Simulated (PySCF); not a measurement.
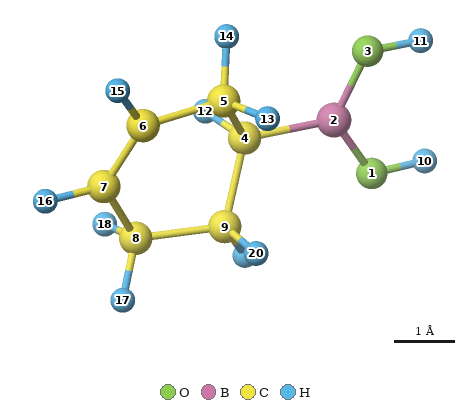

**Figure 1.** The structure as given in the input (ball-and-stick view, seen at a tilt; atoms are numbered from 1 in the order of the input). Bond lengths as drawn: B–C 1.60 Å, B–O 1.36 Å, C–C 1.32 to 1.53 Å, C–H 1.08 to 1.10 Å and H–O 0.96 Å.

# NMR shielding calculation of C6H11BO2

- system: C6H11BO2
- method: GIAO B3LYP/pcSseg-1 NMR shielding, non-relativistic, gas phase (PySCF 2.14.0)

The geometry comes from this level: GFN2-xTB. Figures and captions count atoms from 1; the log counts them from 0 in places.

The input:
```
{"job": {"xc": "B3LYP", "basis": "pcSseg-1", "kind": "nmr", "pop": true}, "charge": 0, "multiplicity": 1}
O      2.766974    -0.628305    -0.681677
B      2.046756     0.155200     0.157979
O      2.603209     0.834056     1.191350
C      0.472319     0.315020    -0.098533
C     -0.316548     0.575499     1.190995
C     -1.793242     0.576585     0.946441
C     -2.356103     0.082891    -0.143456
C     -1.578541    -0.544038    -1.259787
C     -0.154716    -0.879338    -0.825161
H      3.710020    -0.693855    -0.522853
H      3.549059     0.745063     1.318978
H      0.333880     1.191994    -0.743522
H     -0.077728    -0.195483     1.930983
H     -0.010048     1.530067     1.623117
H     -2.403096     1.005142     1.731212
H     -3.429692     0.123241    -0.274600
H     -2.092172    -1.447812    -1.599570
H     -1.555683     0.148834    -2.108373
H      0.453036    -1.149172    -1.689118
H     -0.172832    -1.734909    -0.147442
```

The first line tells a small driver script what to run in PySCF; the rest is the geometry in Å.

Launched with:
```bash
OMP_NUM_THREADS=1 python <driver script> task.json out
```

Output:
```
coarse grid: 16600 points
cycle   1  E = -410.3320432968  dE =  1.282e+00  |g| = 1.027e+00  |ddm| = 4.015e+00
cycle   2  E = -410.1384874778  dE =  1.936e-01  |g| = 1.458e+00  |ddm| = 1.777e+00
cycle   3  E = -410.5346309012  dE = -3.961e-01  |g| = 8.283e-02  |ddm| = 1.089e+00
cycle   4  E = -410.5357289133  dE = -1.098e-03  |g| = 3.689e-02  |ddm| = 8.930e-02
cycle   5  E = -410.5360345303  dE = -3.056e-04  |g| = 1.106e-02  |ddm| = 4.250e-02
cycle   6  E = -410.5360614993  dE = -2.697e-05  |g| = 1.965e-03  |ddm| = 1.235e-02
cycle   7  E = -410.5360623145  dE = -8.152e-07  |g| = 6.389e-04  |ddm| = 1.991e-03
final grid: 159968 points
cycle   8  E = -410.6258509390  dE = -6.311e-05  |g| = 6.677e-03  |ddm| = 3.154e-02
cycle   9  E = -410.6258420572  dE =  8.882e-06  |g| = 8.944e-03  |ddm| = 1.453e-02
cycle  10  E = -410.6258625657  dE = -2.051e-05  |g| = 7.411e-04  |ddm| = 8.645e-03
cycle  11  E = -410.6258626528  dE = -8.707e-08  |g| = 4.407e-04  |ddm| = 9.682e-04
cycle  12  E = -410.6258627001  dE = -4.727e-08  |g| = 8.352e-05  |ddm| = 4.183e-04
cycle  13  E = -410.6258627016  dE = -1.548e-09  |g| = 2.616e-05  |ddm| = 9.095e-05
cycle  14  E = -410.6258627017  dE = -1.401e-10  |g| = 5.503e-06  |ddm| = 2.277e-05
```

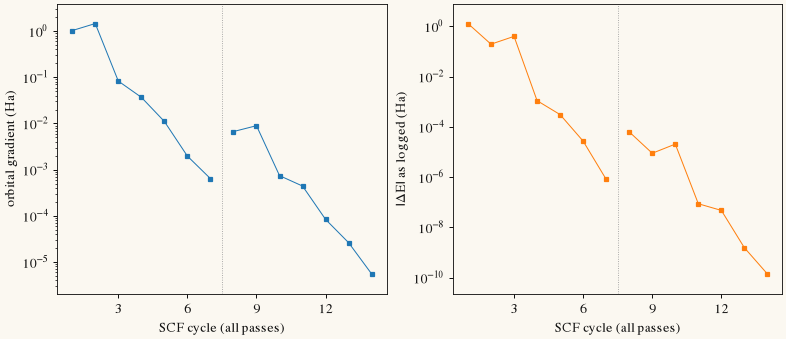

**Figure 2.** Convergence of the self-consistent field: orbital gradient and size of the energy change against the SCF cycle. The dotted line marks the change from a coarse to the final integration grid. The first 7 cycles use a coarse grid, the final grid takes over at cycle 8, and the field converges after 14 cycles in all.

```
converged SCF energy = -410.6258627017

GIAO shielding tensors (ppm)
atom      isotropic    diamagn.    paramagn.     s11        s22        s33       span
  0 O      212.460     385.689    -173.229    128.166    248.014    261.199    133.032
  1 B       68.114     195.136    -127.022     49.725     66.823     87.793     38.067
  2 O      213.820     385.026    -171.206    129.630    248.801    263.027    133.397
  3 C      155.347     251.327     -95.980    146.263    155.413    164.365     18.102
  4 C      148.872     247.541     -98.669    138.678    151.698    156.241     17.563
  5 C       44.599     253.240    -208.641    -68.240     50.641    151.398    219.638
  6 C       46.258     253.827    -207.569    -67.040     52.976    152.838    219.878
  7 C      148.995     246.930     -97.936    138.490    153.804    154.690     16.200
  8 C      152.311     247.652     -95.341    146.924    152.448    157.562     10.637
  9 H       28.620      29.913      -1.294     23.393     23.546     38.920     15.527
 10 H       28.639      29.731      -1.092     23.278     23.586     39.052     15.773
 11 H       30.860      33.576      -2.716     28.203     29.219     35.159      6.956
 12 H       29.796      31.496      -1.700     25.796     29.260     34.331      8.535
 13 H       29.477      31.044      -1.567     24.331     29.267     34.832     10.501
 14 H       25.815      29.621      -3.806     23.674     26.232     27.538      3.863
 15 H       25.919      29.117      -3.199     23.926     26.321     27.508      3.582
 16 H       29.714      29.088       0.626     25.216     27.922     36.003     10.788
 17 H       29.618      30.167      -0.549     26.081     27.763     35.009      8.928
 18 H       29.680      31.845      -2.165     23.943     30.278     34.819     10.876
 19 H       30.609      32.594      -1.985     26.669     29.734     35.424      8.755
```

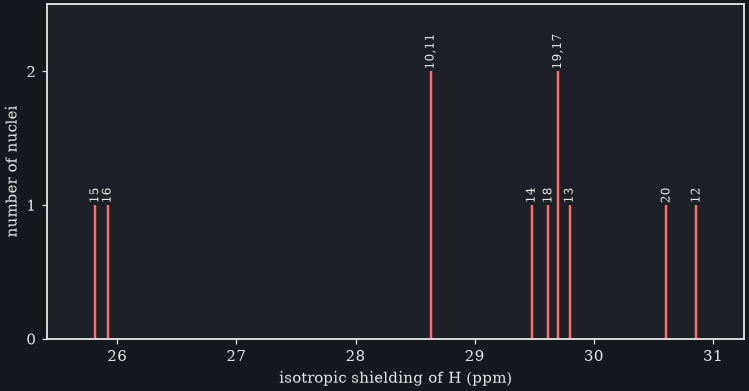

**Figure 3.** Isotropic shieldings of the hydrogen nuclei in this fixed geometry, labelled by atom number; shielding grows to the right, so chemical shift grows to the left. The least shielded is H15 (25.8 ppm), the most shielded H12 (30.9 ppm).

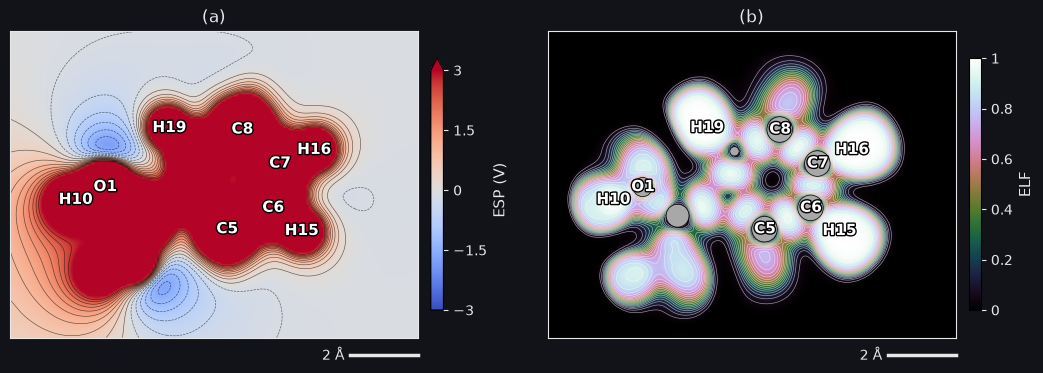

**Figure 4.** (a) electrostatic potential; (b) electron localisation function on the plane of atoms C6, C7 and H16. Grey discs, where drawn, cover atomic cores. C–C (1.32 Å): the ELF peaks at about 0.95 between the atoms; a multiple bond by its length, whose ELF region spreads away from the axis. C–C (1.50 Å): the ELF peaks at about 0.95 between the atoms, which marks localised, shared-pair bonding. C–H (1.08 Å): the ELF climbs to about 1 towards the hydrogen (a covalent bond by its length).

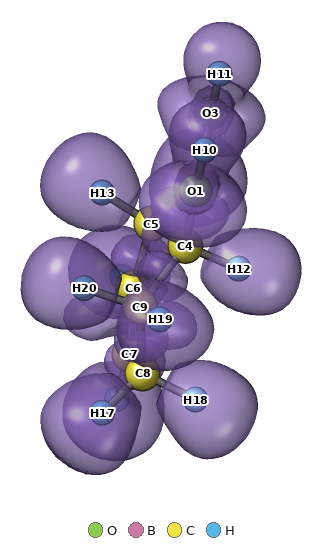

**Figure 5.** Isosurface of the ELF at 0.75 (purple), seen at an oblique angle. Only the valence region is drawn (cores and ρ < 0.01 e/Å³ removed). Values along the shortest contacts: C–C (1.32 Å): the ELF peaks at about 0.95 between the atoms (a multiple bond by its length, whose ELF region spreads away from the axis).

Results in brief:

- outcome: converged
- total energy: −410.625863 hartree
- HOMO: −6.46 eV
- LUMO: 0.19 eV
- dipole moment: 3.13 D
- isotropic shielding, O: 212.5 to 213.8 ppm
- isotropic shielding, B: 68.1 ppm
- isotropic shielding, C: 44.6 to 155.3 ppm
- isotropic shielding, H: 25.8 to 30.9 ppm
- hardware: 1 CPU thread, shared host
- wall time: 34 s
- peak memory: 0.97 GiB

Hardware: one thread of AMD EPYC 9B45. The machine was shared with other jobs.
